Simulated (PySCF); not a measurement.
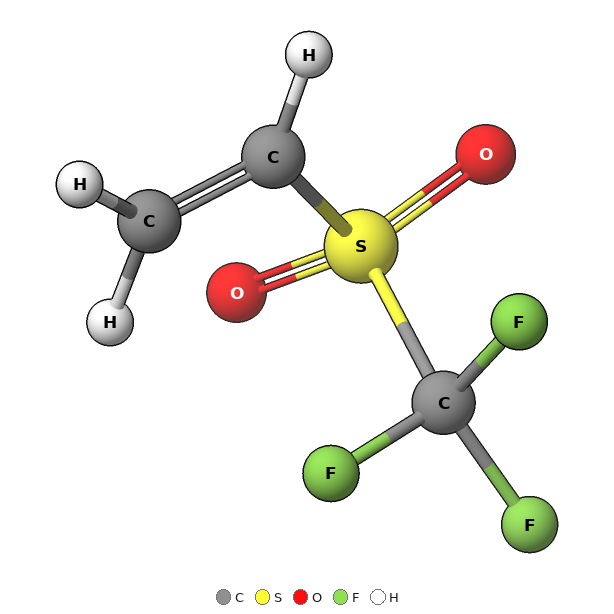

Geometry: a frame of a GFN2-xTB molecular-dynamics simulation, not a minimum. Properties computed with PBE0/pcSseg-1, gas phase (PySCF 2.14.0).

Predict the main results.

The species is C₃H₃F₃O₂S (`C=CS(=O)(=O)C(F)(F)F`).
- dipole moment: 3.70 D
- HOMO energy (Kohn–Sham orbital): −9.12 eV
- LUMO energy (Kohn–Sham orbital): −1.60 eV
- HOMO–LUMO gap: 7.52 eV

Cost: the PBE0/pcSseg-1 NMR shielding run behind this (12 atoms in its input) took 64 s of wall time on one thread (processor not recorded).
